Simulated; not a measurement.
**AlH$_{3}$ClF: molecular dynamics (part 1 of 5)**

- system: AlH$_{3}$ClF
- method: RKS B3LYP-D4/6-31G*

It belongs to a series of runs on one base structure; here: dynamics from the highest image of the converged band. Figures and captions count atoms from 1; the log counts them from 0 in places.

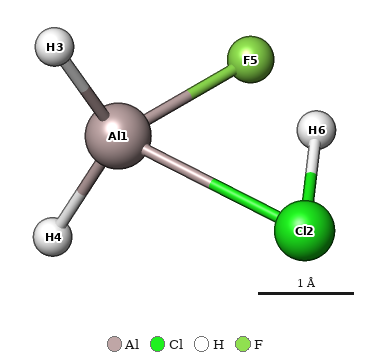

**Figure 1.** The input geometry (ball-and-stick view, seen at a tilt; atoms are numbered from 1 in the order of the input). Sticks mark near contacts.

### Input file
```yaml
crystal:
  periodic: [false, false, false]
  atoms:
    - { symbol: Al, position_ang: [0.013969, -0.272657, -0.055675] }
    - { symbol: Cl, position_ang: [0.020108, 0.016145, 2.338819] }
    - { symbol: H, position_ang: [1.418866, 0.171797, -0.610511] }
    - { symbol: H, position_ang: [-1.414051, 0.097088, -0.606238] }
    - { symbol: F, position_ang: [0.05632, -1.949102, 0.616375] }
    - { symbol: H, position_ang: [0.050088, -1.359472, 1.728028] }
basis:
  gaussian: { orbitals: "6-31G*" }
hamiltonian:
  xc: b3lyp
  dispersion: d4
md:
  timestep: 0.5
  n_steps: 200
  ensemble: nve
  temperature: 100.0
  initial_velocities: maxwell_boltzmann
  seed: 5239
```

Hardware: 1 thread of Arm Neoverse V2, 24 GiB of memory available, shared host.

Launched with:
```bash
dft run input.yaml --threads 1 --pin off --max-ram 2048MiB --backend cpu --events-out ev --progress --plain --runs-dir out
```

### The program's output
```
Engine: dft, aarch64-unknown-linux-gnu
Functional definition: B3LYP
  parameter a0 = 0.2
  parameter ax = 0.72
  parameter ac = 0.81
  exchange = (1 - a0 - ax)*slater_x + ax*b88_x + a0*exact_x
  correlation = (1 - ac)*vwn_rpa_c + ac*lyp_c
595 factors; integrals over basis functions are off by at most 6.2e-4 eV
mean field evaluation 1: about -21885.5086 eV, gradient 2.9e1 eV
mean field evaluation 2: about -21884.1622 eV, gradient 4.4e1 eV
mean field evaluation 4: about -21886.9229 eV, gradient 1.2e0 eV
mean field evaluation 8: about -21886.9312 eV, gradient 7.1e-3 eV
mean field -21886.93116170 eV, -804.3298846979 hartree, gradient 3.0e-5 eV, S^2 0.000000; 0 other end points of the search recorded, 0 dependent functions left out
the calculation of the forces begins
reference -21886.93140593 eV, -804.3298936729 hartree; 21, 21 occupied and 38, 38 virtual orbitals, 595 factors
md step     0: t =     0.00 fs  T =   100.0 K  F+E_penalty+E_count = -21887.08407864 eV  E_kin = 0.051704 eV  conserved = -21887.03237464 eV  (23 SCF iters)
these checks for a lower state are left out or cut short: starts, cluster_reference, orbital_swaps, neighbouring_geometries, increment
595 factors; integrals over basis functions are off by at most 6.2e-4 eV
mean field evaluation 16: about -21886.9307 eV, gradient 2.1e-4 eV
mean field -21886.93072786 eV, -804.3298687543 hartree, gradient 1.7e-5 eV, S^2 0.000000; 0 other end points of the search recorded, 0 dependent functions left out
the calculation of the forces begins
reference -21886.93097210 eV, -804.3298777301 hartree; 21, 21 occupied and 38, 38 virtual orbitals, 595 factors
md step     1: t =     0.50 fs  T =    99.2 K  F+E_penalty+E_count = -21887.08365473 eV  E_kin = 0.051283 eV  conserved = -21887.03237191 eV  (21 SCF iters)
[... from here on the SCF iterations and repeated set-up lines of each step are left out, up to the last step ...]
md step     2: t =     1.00 fs  T =    96.8 K  F+E_penalty+E_count = -21887.08239731 eV  E_kin = 0.050032 eV  conserved = -21887.03236514 eV  (21 SCF iters)
md step     3: t =     1.50 fs  T =    92.9 K  F+E_penalty+E_count = -21887.08041207 eV  E_kin = 0.048057 eV  conserved = -21887.03235530 eV  (22 SCF iters)
md step     4: t =     2.00 fs  T =    88.0 K  F+E_penalty+E_count = -21887.07785439 eV  E_kin = 0.045511 eV  conserved = -21887.03234386 eV  (21 SCF iters)
md step     5: t =     2.50 fs  T =    82.3 K  F+E_penalty+E_count = -21887.07490910 eV  E_kin = 0.042577 eV  conserved = -21887.03233161 eV  (21 SCF iters)
md step     6: t =     3.00 fs  T =    76.3 K  F+E_penalty+E_count = -21887.07177138 eV  E_kin = 0.039451 eV  conserved = -21887.03232004 eV  (21 SCF iters)
md step     7: t =     3.50 fs  T =    70.2 K  F+E_penalty+E_count = -21887.06862600 eV  E_kin = 0.036316 eV  conserved = -21887.03231018 eV  (21 SCF iters)
md step     8: t =     4.00 fs  T =    64.5 K  F+E_penalty+E_count = -21887.06563076 eV  E_kin = 0.033328 eV  conserved = -21887.03230283 eV  (21 SCF iters)
md step     9: t =     4.50 fs  T =    59.2 K  F+E_penalty+E_count = -21887.06290361 eV  E_kin = 0.030605 eV  conserved = -21887.03229845 eV  (21 SCF iters)
md step    10: t =     5.00 fs  T =    54.6 K  F+E_penalty+E_count = -21887.06051501 eV  E_kin = 0.028218 eV  conserved = -21887.03229728 eV  (21 SCF iters)
md step    11: t =     5.50 fs  T =    50.6 K  F+E_penalty+E_count = -21887.05848525 eV  E_kin = 0.026186 eV  conserved = -21887.03229902 eV  (21 SCF iters)
md step    12: t =     6.00 fs  T =    47.4 K  F+E_penalty+E_count = -21887.05678781 eV  E_kin = 0.024485 eV  conserved = -21887.03230320 eV  (21 SCF iters)
md step    13: t =     6.50 fs  T =    44.6 K  F+E_penalty+E_count = -21887.05535745 eV  E_kin = 0.023048 eV  conserved = -21887.03230900 eV  (21 SCF iters)
md step    14: t =     7.00 fs  T =    42.1 K  F+E_penalty+E_count = -21887.05410299 eV  E_kin = 0.021788 eV  conserved = -21887.03231541 eV  (21 SCF iters)
md step    15: t =     7.50 fs  T =    39.8 K  F+E_penalty+E_count = -21887.05292363 eV  E_kin = 0.020602 eV  conserved = -21887.03232143 eV  (21 SCF iters)
md step    16: t =     8.00 fs  T =    37.5 K  F+E_penalty+E_count = -21887.05172647 eV  E_kin = 0.019401 eV  conserved = -21887.03232579 eV  (21 SCF iters)
md step    17: t =     8.50 fs  T =    35.0 K  F+E_penalty+E_count = -21887.05044485 eV  E_kin = 0.018117 eV  conserved = -21887.03232764 eV  (21 SCF iters)
md step    18: t =     9.00 fs  T =    32.4 K  F+E_penalty+E_count = -21887.04905289 eV  E_kin = 0.016727 eV  conserved = -21887.03232630 eV  (21 SCF iters)
md step    19: t =     9.50 fs  T =    29.5 K  F+E_penalty+E_count = -21887.04757549 eV  E_kin = 0.015254 eV  conserved = -21887.03232158 eV  (21 SCF iters)
md step    20: t =    10.00 fs  T =    26.6 K  F+E_penalty+E_count = -21887.04609045 eV  E_kin = 0.013777 eV  conserved = -21887.03231390 eV  (21 SCF iters)
md step    21: t =    10.50 fs  T =    24.0 K  F+E_penalty+E_count = -21887.04472164 eV  E_kin = 0.012417 eV  conserved = -21887.03230423 eV  (23 SCF iters)
md step    22: t =    11.00 fs  T =    21.9 K  F+E_penalty+E_count = -21887.04362324 eV  E_kin = 0.011329 eV  conserved = -21887.03229403 eV  (21 SCF iters)
md step    23: t =    11.50 fs  T =    20.6 K  F+E_penalty+E_count = -21887.04295680 eV  E_kin = 0.010672 eV  conserved = -21887.03228498 eV  (22 SCF iters)
md step    24: t =    12.00 fs  T =    20.5 K  F+E_penalty+E_count = -21887.04286441 eV  E_kin = 0.010586 eV  conserved = -21887.03227844 eV  (21 SCF iters)
md step    25: t =    12.50 fs  T =    21.6 K  F+E_penalty+E_count = -21887.04344423 eV  E_kin = 0.011168 eV  conserved = -21887.03227621 eV  (21 SCF iters)
md step    26: t =    13.00 fs  T =    24.1 K  F+E_penalty+E_count = -21887.04472954 eV  E_kin = 0.012451 eV  conserved = -21887.03227861 eV  (22 SCF iters)
md step    27: t =    13.50 fs  T =    27.8 K  F+E_penalty+E_count = -21887.04668067 eV  E_kin = 0.014395 eV  conserved = -21887.03228545 eV  (22 SCF iters)
md step    28: t =    14.00 fs  T =    32.7 K  F+E_penalty+E_count = -21887.04918773 eV  E_kin = 0.016892 eV  conserved = -21887.03229580 eV  (22 SCF iters)
md step    29: t =    14.50 fs  T =    38.3 K  F+E_penalty+E_count = -21887.05208532 eV  E_kin = 0.019777 eV  conserved = -21887.03230818 eV  (22 SCF iters)
md step    30: t =    15.00 fs  T =    44.2 K  F+E_penalty+E_count = -21887.05517583 eV  E_kin = 0.022855 eV  conserved = -21887.03232085 eV  (23 SCF iters)
md step    31: t =    15.50 fs  T =    50.1 K  F+E_penalty+E_count = -21887.05825682 eV  E_kin = 0.025925 eV  conserved = -21887.03233215 eV  (21 SCF iters)
md step    32: t =    16.00 fs  T =    55.7 K  F+E_penalty+E_count = -21887.06114737 eV  E_kin = 0.028807 eV  conserved = -21887.03234080 eV  (22 SCF iters)
md step    33: t =    16.50 fs  T =    60.7 K  F+E_penalty+E_count = -21887.06370881 eV  E_kin = 0.031363 eV  conserved = -21887.03234603 eV  (22 SCF iters)
md step    34: t =    17.00 fs  T =    64.8 K  F+E_penalty+E_count = -21887.06585723 eV  E_kin = 0.033510 eV  conserved = -21887.03234755 eV  (22 SCF iters)
md step    35: t =    17.50 fs  T =    68.1 K  F+E_penalty+E_count = -21887.06756711 eV  E_kin = 0.035221 eV  conserved = -21887.03234598 eV  (22 SCF iters)
md step    36: t =    18.00 fs  T =    70.6 K  F+E_penalty+E_count = -21887.06886536 eV  E_kin = 0.036523 eV  conserved = -21887.03234195 eV  (22 SCF iters)
md step    37: t =    18.50 fs  T =    72.5 K  F+E_penalty+E_count = -21887.06982018 eV  E_kin = 0.037484 eV  conserved = -21887.03233647 eV  (22 SCF iters)
md step    38: t =    19.00 fs  T =    73.9 K  F+E_penalty+E_count = -21887.07052538 eV  E_kin = 0.038195 eV  conserved = -21887.03233059 eV  (22 SCF iters)
md step    39: t =    19.50 fs  T =    75.0 K  F+E_penalty+E_count = -21887.07108405 eV  E_kin = 0.038759 eV  conserved = -21887.03232522 eV  (22 SCF iters)
md step    40: t =    20.00 fs  T =    76.0 K  F+E_penalty+E_count = -21887.07159368 eV  E_kin = 0.039273 eV  conserved = -21887.03232109 eV  (22 SCF iters)
md step    41: t =    20.50 fs  T =    77.0 K  F+E_penalty+E_count = -21887.07213466 eV  E_kin = 0.039816 eV  conserved = -21887.03231857 eV  (22 SCF iters)
md step    42: t =    21.00 fs  T =    78.2 K  F+E_penalty+E_count = -21887.07276347 eV  E_kin = 0.040446 eV  conserved = -21887.03231772 eV  (23 SCF iters)
md step    43: t =    21.50 fs  T =    79.7 K  F+E_penalty+E_count = -21887.07351062 eV  E_kin = 0.041193 eV  conserved = -21887.03231810 eV  (22 SCF iters)
md step    44: t =    22.00 fs  T =    81.4 K  F+E_penalty+E_count = -21887.07438451 eV  E_kin = 0.042065 eV  conserved = -21887.03231978 eV  (22 SCF iters)
md step    45: t =    22.50 fs  T =    83.3 K  F+E_penalty+E_count = -21887.07537671 eV  E_kin = 0.043055 eV  conserved = -21887.03232191 eV  (22 SCF iters)
md step    46: t =    23.00 fs  T =    85.4 K  F+E_penalty+E_count = -21887.07647167 eV  E_kin = 0.044148 eV  conserved = -21887.03232368 eV  (22 SCF iters)
md step    47: t =    23.50 fs  T =    87.7 K  F+E_penalty+E_count = -21887.07765640 eV  E_kin = 0.045332 eV  conserved = -21887.03232472 eV  (22 SCF iters)
md step    48: t =    24.00 fs  T =    90.1 K  F+E_penalty+E_count = -21887.07892789 eV  E_kin = 0.046603 eV  conserved = -21887.03232471 eV  (22 SCF iters)
md step    49: t =    24.50 fs  T =    92.8 K  F+E_penalty+E_count = -21887.08029780 eV  E_kin = 0.047974 eV  conserved = -21887.03232353 eV  (22 SCF iters)
md step    50: t =    25.00 fs  T =    95.7 K  F+E_penalty+E_count = -21887.08179321 eV  E_kin = 0.049472 eV  conserved = -21887.03232144 eV  (21 SCF iters)
md step    51: t =    25.50 fs  T =    98.9 K  F+E_penalty+E_count = -21887.08345300 eV  E_kin = 0.051134 eV  conserved = -21887.03231890 eV  (22 SCF iters)
md step    52: t =    26.00 fs  T =   102.5 K  F+E_penalty+E_count = -21887.08532147 eV  E_kin = 0.053005 eV  conserved = -21887.03231637 eV  (22 SCF iters)
md step    53: t =    26.50 fs  T =   106.6 K  F+E_penalty+E_count = -21887.08744097 eV  E_kin = 0.055127 eV  conserved = -21887.03231427 eV  (22 SCF iters)
md step    54: t =    27.00 fs  T =   111.3 K  F+E_penalty+E_count = -21887.08984548 eV  E_kin = 0.057532 eV  conserved = -21887.03231305 eV  (22 SCF iters)
md step    55: t =    27.50 fs  T =   116.5 K  F+E_penalty+E_count = -21887.09255530 eV  E_kin = 0.060243 eV  conserved = -21887.03231277 eV  (21 SCF iters)
md step    56: t =    28.00 fs  T =   122.4 K  F+E_penalty+E_count = -21887.09557482 eV  E_kin = 0.063261 eV  conserved = -21887.03231349 eV  (21 SCF iters)
md step    57: t =    28.50 fs  T =   128.8 K  F+E_penalty+E_count = -21887.09889129 eV  E_kin = 0.066576 eV  conserved = -21887.03231507 eV  (21 SCF iters)
md step    58: t =    29.00 fs  T =   135.7 K  F+E_penalty+E_count = -21887.10247586 eV  E_kin = 0.070158 eV  conserved = -21887.03231770 eV  (21 SCF iters)
md step    59: t =    29.50 fs  T =   143.1 K  F+E_penalty+E_count = -21887.10628480 eV  E_kin = 0.073964 eV  conserved = -21887.03232102 eV  (21 SCF iters)
md step    60: t =    30.00 fs  T =   150.7 K  F+E_penalty+E_count = -21887.11026365 eV  E_kin = 0.077940 eV  conserved = -21887.03232404 eV  (22 SCF iters)
md step    61: t =    30.50 fs  T =   158.7 K  F+E_penalty+E_count = -21887.11435625 eV  E_kin = 0.082029 eV  conserved = -21887.03232718 eV  (22 SCF iters)
md step    62: t =    31.00 fs  T =   166.7 K  F+E_penalty+E_count = -21887.11851122 eV  E_kin = 0.086182 eV  conserved = -21887.03232925 eV  (21 SCF iters)
md step    63: t =    31.50 fs  T =   174.8 K  F+E_penalty+E_count = -21887.12269479 eV  E_kin = 0.090365 eV  conserved = -21887.03232965 eV  (21 SCF iters)
md step    64: t =    32.00 fs  T =   182.9 K  F+E_penalty+E_count = -21887.12689952 eV  E_kin = 0.094571 eV  conserved = -21887.03232818 eV  (24 SCF iters)
md step    65: t =    32.50 fs  T =   191.1 K  F+E_penalty+E_count = -21887.13114822 eV  E_kin = 0.098823 eV  conserved = -21887.03232487 eV  (22 SCF iters)
md step    66: t =    33.00 fs  T =   199.5 K  F+E_penalty+E_count = -21887.13549081 eV  E_kin = 0.103170 eV  conserved = -21887.03232063 eV  (22 SCF iters)
md step    67: t =    33.50 fs  T =   208.3 K  F+E_penalty+E_count = -21887.13999106 eV  E_kin = 0.107674 eV  conserved = -21887.03231706 eV  (22 SCF iters)
md step    68: t =    34.00 fs  T =   217.4 K  F+E_penalty+E_count = -21887.14470434 eV  E_kin = 0.112388 eV  conserved = -21887.03231595 eV  (23 SCF iters)
md step    69: t =    34.50 fs  T =   226.9 K  F+E_penalty+E_count = -21887.14965025 eV  E_kin = 0.117331 eV  conserved = -21887.03231918 eV  (22 SCF iters)
md step    70: t =    35.00 fs  T =   236.8 K  F+E_penalty+E_count = -21887.15478551 eV  E_kin = 0.122457 eV  conserved = -21887.03232809 eV  (22 SCF iters)
md step    71: t =    35.50 fs  T =   246.9 K  F+E_penalty+E_count = -21887.15998579 eV  E_kin = 0.127643 eV  conserved = -21887.03234281 eV  (22 SCF iters)
md step    72: t =    36.00 fs  T =   256.6 K  F+E_penalty+E_count = -21887.16504682 eV  E_kin = 0.132685 eV  conserved = -21887.03236135 eV  (25 SCF iters)
md step    73: t =    36.50 fs  T =   265.6 K  F+E_penalty+E_count = -21887.16971560 eV  E_kin = 0.137336 eV  conserved = -21887.03238004 eV  (26 SCF iters)
md step    74: t =    37.00 fs  T =   273.4 K  F+E_penalty+E_count = -21887.17375365 eV  E_kin = 0.141361 eV  conserved = -21887.03239279 eV  (25 SCF iters)
md step    75: t =    37.50 fs  T =   279.7 K  F+E_penalty+E_count = -21887.17702846 eV  E_kin = 0.144636 eV  conserved = -21887.03239250 eV  (25 SCF iters)
md step    76: t =    38.00 fs  T =   284.8 K  F+E_penalty+E_count = -21887.17960942 eV  E_kin = 0.147234 eV  conserved = -21887.03237570 eV  (25 SCF iters)
md step    77: t =    38.50 fs  T =   289.1 K  F+E_penalty+E_count = -21887.18181951 eV  E_kin = 0.149476 eV  conserved = -21887.03234374 eV  (25 SCF iters)
md step    78: t =    39.00 fs  T =   293.8 K  F+E_penalty+E_count = -21887.18420123 eV  E_kin = 0.151896 eV  conserved = -21887.03230571 eV  (21 SCF iters)
md step    79: t =    39.50 fs  T =   300.0 K  F+E_penalty+E_count = -21887.18736756 eV  E_kin = 0.155090 eV  conserved = -21887.03227710 eV  (21 SCF iters)
md step    80: t =    40.00 fs  T =   308.5 K  F+E_penalty+E_count = -21887.19176696 eV  E_kin = 0.159494 eV  conserved = -21887.03227283 eV  (21 SCF iters)
md step    81: t =    40.50 fs  T =   319.4 K  F+E_penalty+E_count = -21887.19745738 eV  E_kin = 0.165157 eV  conserved = -21887.03230014 eV  (21 SCF iters)
md step    82: t =    41.00 fs  T =   332.0 K  F+E_penalty+E_count = -21887.20400267 eV  E_kin = 0.171649 eV  conserved = -21887.03235334 eV  (21 SCF iters)
md step    83: t =    41.50 fs  T =   344.6 K  F+E_penalty+E_count = -21887.21056333 eV  E_kin = 0.178148 eV  conserved = -21887.03241580 eV  (22 SCF iters)
md step    84: t =    42.00 fs  T =   355.3 K  F+E_penalty+E_count = -21887.21615422 eV  E_kin = 0.183687 eV  conserved = -21887.03246704 eV  (22 SCF iters)
md step    85: t =    42.50 fs  T =   362.6 K  F+E_penalty+E_count = -21887.21996086 eV  E_kin = 0.187470 eV  conserved = -21887.03249124 eV  (22 SCF iters, 3 dispersion substeps)
md step    86: t =    43.00 fs  T =   365.7 K  F+E_penalty+E_count = -21887.22158693 eV  E_kin = 0.189105 eV  conserved = -21887.03248218 eV  (23 SCF iters, 3 dispersion substeps)
md step    87: t =    43.50 fs  T =   365.0 K  F+E_penalty+E_count = -21887.22115531 eV  E_kin = 0.188711 eV  conserved = -21887.03244385 eV  (22 SCF iters, 3 dispersion substeps)
md step    88: t =    44.00 fs  T =   361.4 K  F+E_penalty+E_count = -21887.21925331 eV  E_kin = 0.186866 eV  conserved = -21887.03238691 eV  (22 SCF iters, 3 dispersion substeps)
md step    89: t =    44.50 fs  T =   356.7 K  F+E_penalty+E_count = -21887.21676683 eV  E_kin = 0.184442 eV  conserved = -21887.03232527 eV  (22 SCF iters, 3 dispersion substeps)
md step    90: t =    45.00 fs  T =   352.8 K  F+E_penalty+E_count = -21887.21466119 eV  E_kin = 0.182389 eV  conserved = -21887.03227265 eV  (22 SCF iters, 3 dispersion substeps)
md step    91: t =    45.50 fs  T =   351.1 K  F+E_penalty+E_count = -21887.21376113 eV  E_kin = 0.181520 eV  conserved = -21887.03224078 eV  (21 SCF iters, 3 dispersion substeps)
md step    92: t =    46.00 fs  T =   352.6 K  F+E_penalty+E_count = -21887.21456511 eV  E_kin = 0.182328 eV  conserved = -21887.03223755 eV  (22 SCF iters, 3 dispersion substeps)
md step    93: t =    46.50 fs  T =   357.5 K  F+E_penalty+E_count = -21887.21712122 eV  E_kin = 0.184855 eV  conserved = -21887.03226598 eV  (21 SCF iters, 3 dispersion substeps)
md step    94: t =    47.00 fs  T =   364.9 K  F+E_penalty+E_count = -21887.22098606 eV  E_kin = 0.188664 eV  conserved = -21887.03232216 eV  (21 SCF iters, 3 dispersion substeps)
md step    95: t =    47.50 fs  T =   373.1 K  F+E_penalty+E_count = -21887.22529288 eV  E_kin = 0.192899 eV  conserved = -21887.03239437 eV  (21 SCF iters, 3 dispersion substeps)
md step    96: t =    48.00 fs  T =   380.0 K  F+E_penalty+E_count = -21887.22894646 eV  E_kin = 0.196484 eV  conserved = -21887.03246279 eV  (25 SCF iters, 3 dispersion substeps)
md step    97: t =    48.50 fs  T =   383.8 K  F+E_penalty+E_count = -21887.23094006 eV  E_kin = 0.198437 eV  conserved = -21887.03250260 eV  (25 SCF iters, 3 dispersion substeps)
md step    98: t =    49.00 fs  T =   383.4 K  F+E_penalty+E_count = -21887.23073510 eV  E_kin = 0.198242 eV  conserved = -21887.03249335 eV  (25 SCF iters, 3 dispersion substeps)
md step    99: t =    49.50 fs  T =   379.3 K  F+E_penalty+E_count = -21887.22856286 eV  E_kin = 0.196132 eV  conserved = -21887.03243041 eV  (25 SCF iters, 3 dispersion substeps)
md step   100: t =    50.00 fs  T =   373.5 K  F+E_penalty+E_count = -21887.22546562 eV  E_kin = 0.193130 eV  conserved = -21887.03233562 eV  (22 SCF iters, 3 dispersion substeps)
md step   101: t =    50.50 fs  T =   368.8 K  F+E_penalty+E_count = -21887.22294362 eV  E_kin = 0.190691 eV  conserved = -21887.03225235 eV  (22 SCF iters, 3 dispersion substeps)
md step   102: t =    51.00 fs  T =   367.6 K  F+E_penalty+E_count = -21887.22228934 eV  E_kin = 0.190065 eV  conserved = -21887.03222422 eV  (21 SCF iters, 3 dispersion substeps)
md step   103: t =    51.50 fs  T =   370.7 K  F+E_penalty+E_count = -21887.22393622 eV  E_kin = 0.191669 eV  conserved = -21887.03226700 eV  (21 SCF iters, 3 dispersion substeps)
md step   104: t =    52.00 fs  T =   376.9 K  F+E_penalty+E_count = -21887.22722569 eV  E_kin = 0.194868 eV  conserved = -21887.03235769 eV  (22 SCF iters, 3 dispersion substeps)
md step   105: t =    52.50 fs  T =   383.5 K  F+E_penalty+E_count = -21887.23075565 eV  E_kin = 0.198306 eV  conserved = -21887.03244928 eV  (21 SCF iters, 3 dispersion substeps)
md step   106: t =    53.00 fs  T =   388.0 K  F+E_penalty+E_count = -21887.23309540 eV  E_kin = 0.200596 eV  conserved = -21887.03249907 eV  (22 SCF iters, 3 dispersion substeps)
md step   107: t =    53.50 fs  T =   388.7 K  F+E_penalty+E_count = -21887.23344663 eV  E_kin = 0.200957 eV  conserved = -21887.03248925 eV  (23 SCF iters, 3 dispersion substeps)
md step   108: t =    54.00 fs  T =   385.9 K  F+E_penalty+E_count = -21887.23193480 eV  E_kin = 0.199506 eV  conserved = -21887.03242875 eV  (22 SCF iters, 3 dispersion substeps)
md step   109: t =    54.50 fs  T =   381.3 K  F+E_penalty+E_count = -21887.22948105 eV  E_kin = 0.197137 eV  conserved = -21887.03234389 eV  (22 SCF iters, 3 dispersion substeps)
md step   110: t =    55.00 fs  T =   377.4 K  F+E_penalty+E_count = -21887.22739973 eV  E_kin = 0.195134 eV  conserved = -21887.03226552 eV  (21 SCF iters, 3 dispersion substeps)
md step   111: t =    55.50 fs  T =   376.6 K  F+E_penalty+E_count = -21887.22691869 eV  E_kin = 0.194700 eV  conserved = -21887.03221865 eV  (22 SCF iters, 3 dispersion substeps)
md step   112: t =    56.00 fs  T =   380.2 K  F+E_penalty+E_count = -21887.22877438 eV  E_kin = 0.196556 eV  conserved = -21887.03221860 eV  (22 SCF iters, 3 dispersion substeps)
```

The B3LYP-D4/6-31G* dynamics run behind this (6 atoms in its input) took 5.3 min on one thread of Arm Neoverse V2. The machine was shared with other jobs. The program was a development build.
